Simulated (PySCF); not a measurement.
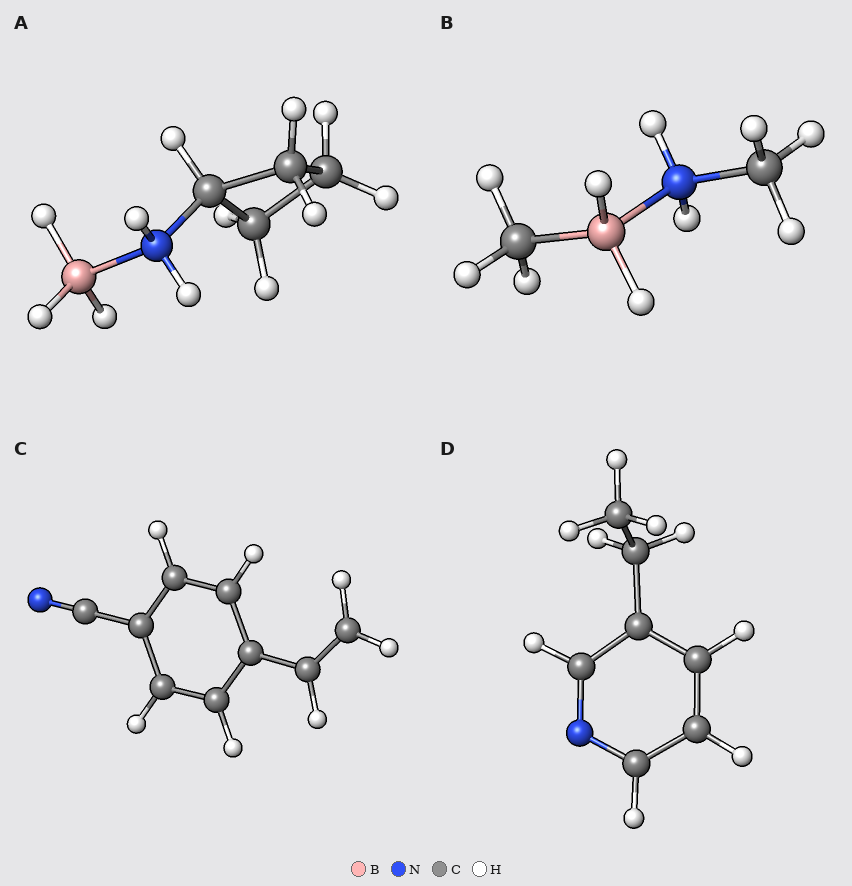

(Drawn from a calculation with PySCF.)

```xyz
18
charge 0, multiplicity 1
B     2.2996   -0.8511    0.4066
N     1.2268   -0.0456   -0.5167
C     0.0073    0.3769    0.1724
C    -0.9356   -0.7165    0.6824
C    -2.1137    0.2014    0.2975
C    -1.1578    0.9761   -0.6322
H     1.7521   -1.8956    0.7381
H     2.5376   -0.1124    1.3567
H     3.2744   -1.0340   -0.3143
H     0.9821   -0.6380   -1.3132
H     1.7020    0.7698   -0.9084
H     0.3214    1.0390    0.9926
H    -0.8868   -1.6090    0.0384
H    -0.8213   -1.0398    1.7252
H    -2.4482    0.8187    1.1444
H    -2.9960   -0.2669   -0.1606
H    -1.2415    2.0718   -0.6860
H    -1.1835    0.5711   -1.6576
```

> Which panel shows the molecule in this file?

A. The file holds C4H12BN, `[BH3-][NH2+]C1CCC1`.

Run times: 4 timed runs behind this (inputs of 14 to 18 atoms) needed 14 to 80 s of wall time each, on one thread (processor not recorded).
